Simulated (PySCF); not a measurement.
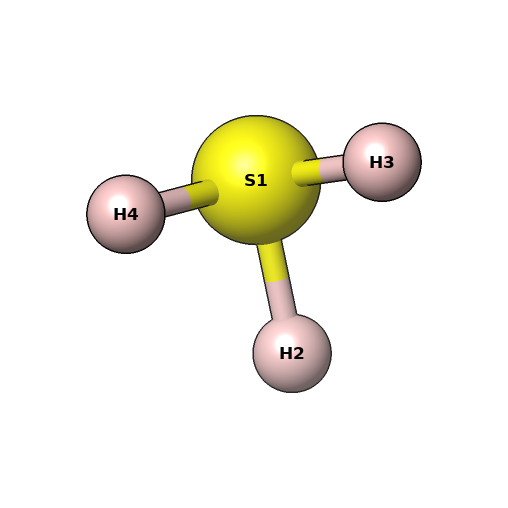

Charge +1, singlet. The computed structure is the end point of a GFN2-xTB optimisation. No frequency run is at hand to confirm it as a minimum. Method: B3LYP/pcJ-1 indirect spin-spin coupling, non-relativistic, gas phase (PySCF 2.14.0). Isotopes: 1H, 33S.

Give the spin–spin coupling constants of these pairs, with the number of bonds between them: S1/H3, S1/H4, S1/H2, H2/H4, H2/H3.

| pair | bonds apart | J (Hz) |
| --- | --- | --- |
| S1, H3 | 1 | 39.2 |
| S1, H4 | 1 | 39.2 |
| S1, H2 | 1 | 39.2 |
| H2, H4 | 2 | −16.2 |
| H2, H3 | 2 | −16.1 |

Run time: the B3LYP/pcJ-1 indirect spin-spin coupling run behind this (4 atoms in its input) took 0.9 s on one thread (processor not recorded).
